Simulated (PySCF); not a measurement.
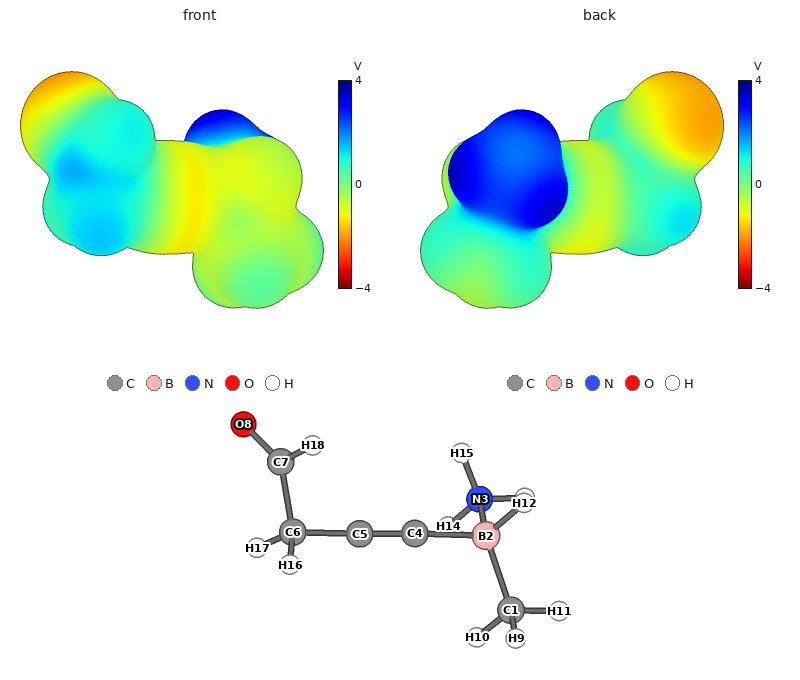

Figure. C$_{5}$H$_{10}$BNO. The molecular electrostatic potential painted on the density surface at 0.004 e/bohr³, seen from the front and from behind; the colour scale runs from red (negative) to blue (positive). The bare structure is drawn below in the same view.

Geometry: GFN2-xTB.

Computed with PySCF, CAM-B3LYP/def2-SVPD, SCF density, gas phase.

```
atom    x (Å)    y (Å)    z (Å)
   C   2.2714  -1.2499  -0.6390
   B   1.3820  -0.2245   0.2507
   N   1.9073   1.2970  -0.1724
   C  -0.1201  -0.2380  -0.1429
   C  -1.2773  -0.2804  -0.4709
   C  -2.6883  -0.2965  -0.8467
   C  -3.3914   0.5452   0.1761
   O  -3.8853   1.6210  -0.0258
   H   1.9840  -2.2800  -0.4452
   H   2.1476  -1.0882  -1.7102
   H   3.3360  -1.1730  -0.4169
   H   1.5530  -0.3134   1.4270
   H   2.8872   1.3931   0.0716
   H   1.7887   1.3978  -1.1754
   H   1.3512   1.9939   0.3117
   H  -3.0613  -1.3235  -0.8131
   H  -2.8246   0.1189  -1.8485
   H  -3.3687   0.1066   1.1937
```

> Describe the electrostatic potential map.

The most negative region (about −1.9 V) lies over O8, the most positive (about +3.5 V) over H13, H14 and H15. O8 is a likely acceptor of a hydrogen bond.

Timing: the TDDFT CAM-B3LYP/def2-SVPD run behind this (18 atoms in its input) needed 59 s of wall time on one thread of Intel Xeon Platinum 8488C, with a peak memory of 1.1 GiB. The host was shared, so the time is rough.
